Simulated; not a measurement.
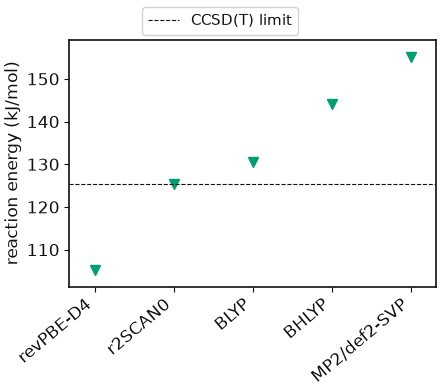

Electronic reaction energy of CH₄B₂ClF (CB(F)BCl) + BH₃ (B) → CH₆B₃Cl (BB(C)BCl) + HF (F) (SMILES in brackets) at several levels (functionals in def2-TZVPP unless a basis is named), isolated molecules at PBE0-D4 triple-zeta geometries, minima by their frequencies, no zero-point or thermal terms. The line is frozen-core CCSD(T) at the basis limit (MP2 extrapolated from triple and quadruple zeta, plus CCSD(T) less MP2 in a smaller set). No dispersion term is added to r2SCAN0, BLYP and BHLYP. The distance of MP2/def2-SVP to the limit includes basis error. The limit lies 5.9 kJ/mol from CCSD(T)/def2-TZVPP, so the line itself is uncertain by a part of that.

### Which level comes closest to the line (CCSD(T) limit), and which misses most?

Closest r2SCAN0 (125.5 kJ/mol), against 125.4 kJ/mol; farthest MP2/def2-SVP (155.2 kJ/mol).

### Give the values.

```tsv
level	kJ/mol	less CCSD(T) limit
revPBE-D4	105.3	−20.1
r2SCAN0	125.5	0.0
BLYP	130.4	5.0
BHLYP	144.2	18.8
MP2/def2-SVP	155.2	29.8
CCSD(T) limit	125.4	0.0
```

Note: one conformer of each flexible molecule.
